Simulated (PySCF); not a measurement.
**C3H11NSi (SiH2Me(NMe2)): density, localisation and related maps**

```json
{"atom": "Si", "x (Å)": "0.8257", "y (Å)": "0.7515", "z (Å)": "0.5864"}
{"atom": "H", "x (Å)": "0.8064", "y (Å)": "0.8004", "z (Å)": "2.0824"}
{"atom": "H", "x (Å)": "2.2362", "y (Å)": "0.7691", "z (Å)": "0.0870"}
{"atom": "C", "x (Å)": "-0.0624", "y (Å)": "2.2715", "z (Å)": "-0.0780"}
{"atom": "H", "x (Å)": "0.4372", "y (Å)": "3.1945", "z (Å)": "0.2568"}
{"atom": "H", "x (Å)": "-1.1057", "y (Å)": "2.3036", "z (Å)": "0.2730"}
{"atom": "H", "x (Å)": "-0.0729", "y (Å)": "2.2719", "z (Å)": "-1.1793"}
{"atom": "N", "x (Å)": "0.1370", "y (Å)": "-0.7752", "z (Å)": "0.1167"}
{"atom": "C", "x (Å)": "0.3839", "y (Å)": "-1.3394", "z (Å)": "-1.1843"}
{"atom": "C", "x (Å)": "-1.0107", "y (Å)": "-1.3221", "z (Å)": "0.7906"}
{"atom": "H", "x (Å)": "0.4972", "y (Å)": "-2.4386", "z (Å)": "-1.1244"}
{"atom": "H", "x (Å)": "1.3156", "y (Å)": "-0.9371", "z (Å)": "-1.6111"}
{"atom": "H", "x (Å)": "-0.4311", "y (Å)": "-1.1376", "z (Å)": "-1.9099"}
{"atom": "H", "x (Å)": "-1.1080", "y (Å)": "-0.8951", "z (Å)": "1.8007"}
{"atom": "H", "x (Å)": "-1.9644", "y (Å)": "-1.1323", "z (Å)": "0.2545"}
{"atom": "H", "x (Å)": "-0.9183", "y (Å)": "-2.4191", "z (Å)": "0.9053"}
```

Geometry: PBE0-D3(BJ)/def2-SVP.

Computed with PBE0/pcSseg-1, SCF density, gas phase, non-relativistic in PySCF 2.14.0.

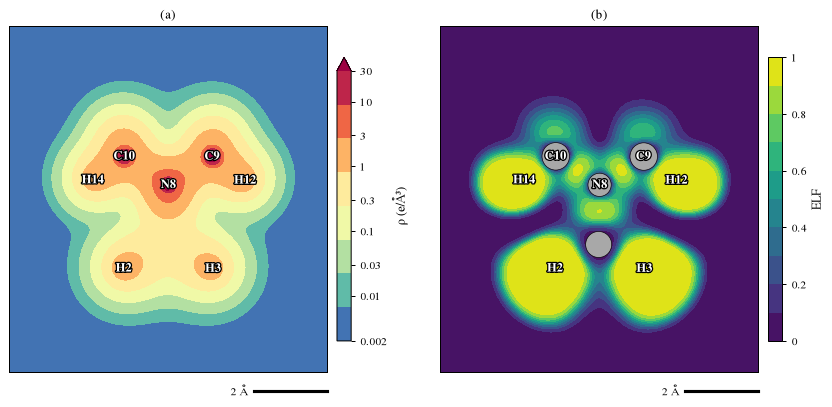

Figure 1. (a) total electron density; (b) electron localisation function on the plane of atoms N8, C9 and H12. Grey discs cover the atomic cores in the ELF map.

What do the fields say about this system?

Answer.
- The section cuts through H, N and C sites.
- C–N (1.44 Å): ρ is about 1.9 e/Å³ halfway; the ELF peaks at about 0.95 between the atoms (a covalent bond).
- C–H (1.10 Å): ρ is about 2 e/Å³ halfway; the ELF climbs to about 1 towards the hydrogen, as it does in any bond to H; a covalent bond by its length.

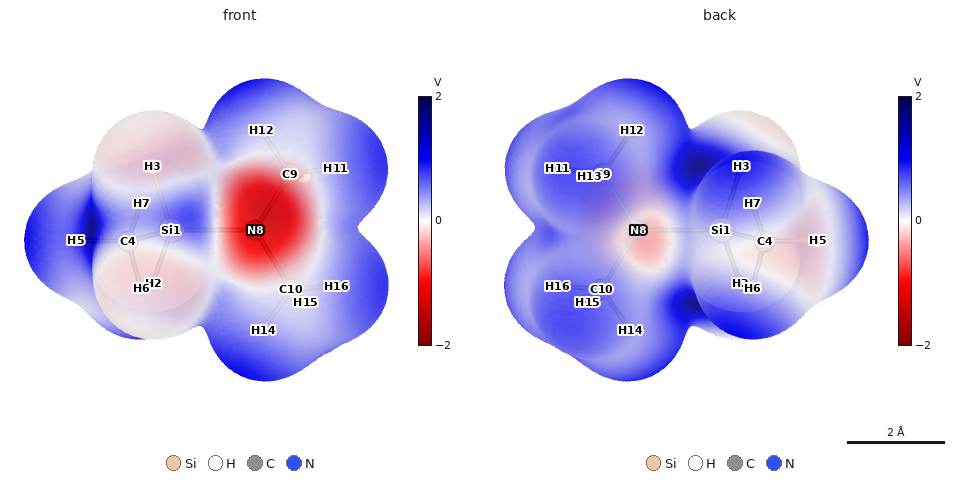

Figure 2. The molecular electrostatic potential painted on the density surface at 0.004 e/bohr³, seen from the front and from behind; the colour scale runs from red (negative) to blue (positive).

Where is the surface potential most negative and most positive?

Answer. The most negative region (about −1.2 V) lies over N8, the most positive (about +1.6 V) over Si1. N8 is a likely acceptor of a hydrogen bond.

How polar is the molecule by this calculation?

Answer. Its dipole moment is 0.96 D.

The PBE0/pcSseg-1 NMR shielding run behind this (16 atoms in its input) needed 33 s (wall time) on one thread of Arm Neoverse N1, with a peak memory of 0.72 GiB. The host was shared with other jobs.
